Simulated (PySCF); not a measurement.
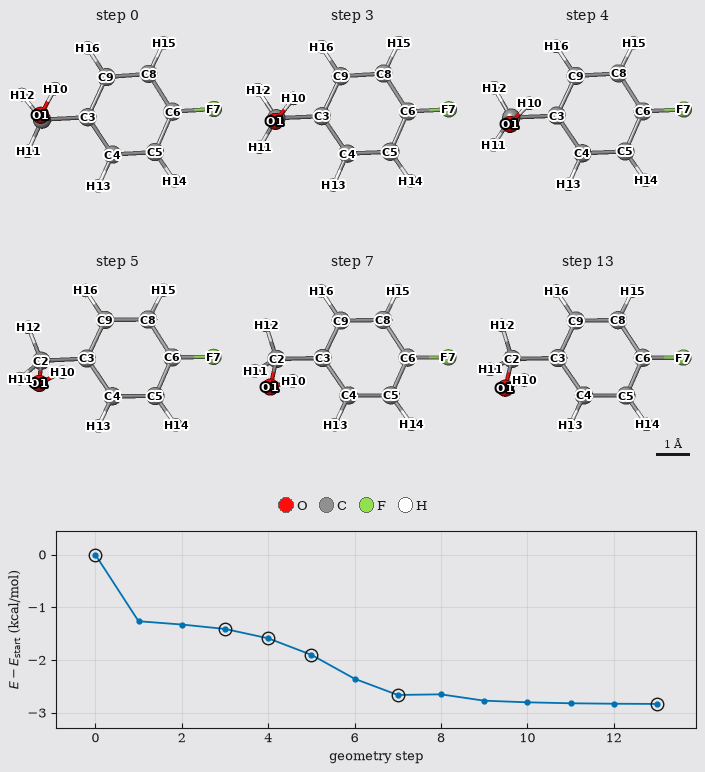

Frames of a relaxation of C7H7FO, marked on the history of the run. The picture is a ball-and-stick view, seen at a tilt.

The start comes from GFN2-xTB.

The calculation used PBE0-D3(BJ)/def2-SVP geometry optimisation, gas phase in PySCF. 

> What happens along the run?

The energy falls by 2.83 kcal/mol in 13 geometry steps. H10 moves most after the best rigid fit: 1.41 Å. By element the largest moves are H 1.41 Å, O 0.91 Å, C 0.34 Å, F 0.11 Å. Some distances before and after: C6–F7 1.349 → 1.333 Å, O1–C2 1.413 → 1.399 Å, C4–H13 1.079 → 1.092 Å, C2–H11 1.092 → 1.104 Å. Bond angles that change, for instance: H11–C2–H12 108.7° → 106.1°, O1–C2–H12 110.2° → 112.3°. Among other motions, torsion angles change about C2–C3 by about 65°. From step 0 to 3: H10 moves most (0.34 Å), energy −1.41 kcal/mol. From step 3 to 4: H10 moves most (0.16 Å), energy −0.18 kcal/mol. From step 4 to 5: H10 moves most (0.70 Å), energy −0.31 kcal/mol. From step 5 to 7: H10 moves most (0.30 Å), energy −0.76 kcal/mol. From step 7 to 13: H10 moves most (0.12 Å), energy −0.17 kcal/mol.

Time and hardware: the PBE0-D3(BJ)/def2-SVP geometry optimisation behind this (16 atoms in its input) took 7 min of wall time on one thread (processor not recorded).
